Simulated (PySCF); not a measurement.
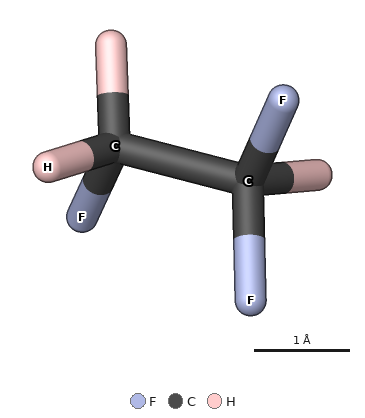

The input geometry (stick view, seen at a tilt). Bond lengths as drawn: C–C 1.51 Å, C–F 1.35 to 1.37 Å and C–H 1.09 Å.

# Run report: C2H3F3 (charge +1), single-point calculation

System: C2H3F3, charge +1, multiplicity 2.
Method: UKS B3LYP-D4/def2-TZVPP (PySCF 2.14.0).

The geometry comes from this level: PBE0-D4/def2-TZVPP.

### Input file
```python
import json, numpy as np
from pyscf import gto, scf, dft, mp, cc, lib
mol = gto.M(atom="""
F     -1.573422    -1.104664    -0.167499
C     -1.014504     0.144920    -0.077368
C      0.482311     0.032177    -0.229965
F      0.998716     1.284560    -0.293437
F      1.020783    -0.585461     0.844949
H     -1.250181     0.578592     0.897259
H     -1.414365     0.774685    -0.874885
H      0.779482    -0.521016    -1.125260
""", basis='def2-TZVPP', charge=1, spin=1, verbose=3, max_memory=7000)
def mean_field(mol):
    mf = dft.UKS(mol, xc='b3lyp').density_fit()
    mf.grids.level = 3
    mf.disp = "d4"
    mf.conv_tol = 1e-9; mf.chkfile = None; mf.max_cycle = 100
    return mf
last = {}
def solved(mol):
    mf = mean_field(mol); mf.kernel(last.get('dm'))
    if not mf.converged: mf = mf.newton().run(mf.mo_coeff, mf.mo_occ).undo_soscf()
    for _ in range(2 if mol.verbose or not last else 0):   # follow an internal instability downhill
        mo, _, stable, _ = mf.stability(return_status=True)
        if stable: break
        mf.kernel(mf.make_rdm1(mo, mf.mo_occ))
        if not mf.converged: mf = mf.newton().run(mf.mo_coeff, mf.mo_occ).undo_soscf()
    assert mf.converged
    last['dm'] = mf.make_rdm1()
    return mf
out = {}
def energy(mol, gradient=False):
    mf = out['mf'] = solved(mol)
    e = mf.e_tot
    out.update(e=e, ref=mf.e_tot)
    if not gradient: return e
    return e, mf.nuc_grad_method().kernel()
print('Total energy: %.8f Eh' % energy(mol))
mf = out.pop('mf')
out['s2'] = mf.spin_square()[0]
out['dipole'] = mf.dip_moment(unit='Debye').tolist()
out['x'] = mol.atom_coords(unit='angstrom').tolist()
json.dump(out, open('result.json', 'w'))
```

Launched with:
```bash
OMP_NUM_THREADS=8 python input.py
```

### Output
```
WARN: HOMO -0.350729779218014 >= LUMO -0.350729779218007
converged SCF energy = -377.260380587239  <S^2> = 0.75268932  2S+1 = 2.0026875
<class 'pyscf.df.df_jk.DFUKS'> wavefunction is stable in the internal stability analysis
Total energy: -377.26038059 Eh
WARN: System has nonzero charge 1; the dipole moment is origin-dependent.
Location of origin: [0. 0. 0.]
Dipole moment(X, Y, Z, Debye): -1.34372,  0.69092, -1.45639
```

### Results in brief

```csv
quantity,value
outcome,converged
total energy,−10265.7779 eV
⟨S²⟩,0.753
SCF solution under orbital rotations,stable
hardware,"8 threads of Intel Xeon @ 2.70GHz, 189 GiB of memory available, shared host"
wall time,1.9 min (CPU time 17 min)
peak memory,6 GiB
```
